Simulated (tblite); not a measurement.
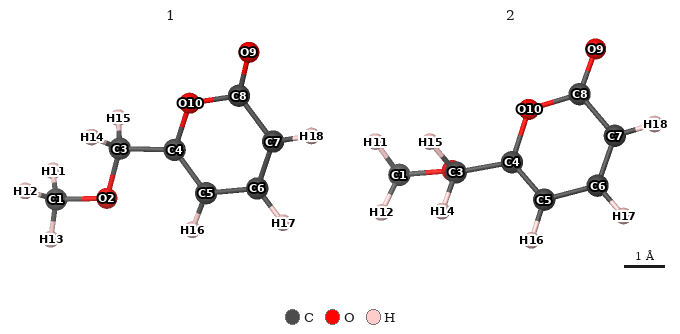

Two geometries of C$_{7}$H$_{8}$O$_{3}$, drawn at one scale. One is the start of a relaxation, the other its converged end. A ball-and-stick model, seen at a tilt.

All numbers below come from GFN2-xTB geometry optimisation, gas phase (tblite 0.8.0). 

Which geometry has the lower energy?

Structure 1 is the relaxed one. The largest move after the best rigid fit is that of H13, 1.99 Å. By element the largest moves are H 1.99 Å, O 1.31 Å, C 0.74 Å. Near-neighbour distances that change, for instance: C4–O10 1.409 → 1.338 Å, O2–C3 1.445 → 1.402 Å, C7–C8 1.473 → 1.445 Å, C8–O9 1.220 → 1.204 Å. Bond angles that change, for instance: C7–C8–O9 120.2° → 126.8°, O9–C8–O10 123.1° → 117.5°, C6–C5–H16 118.9° → 122.1°. Among other motions, torsion angles change about C3–C4 by about 105°. The energy falls by 0.302 eV in 171 geometry steps.

The GFN2-xTB geometry optimisation behind this (18 atoms in its input) took 1.2 s on one thread of Arm Neoverse V1, with a peak memory of 0.18 GiB. The host was shared, so the time is rough.
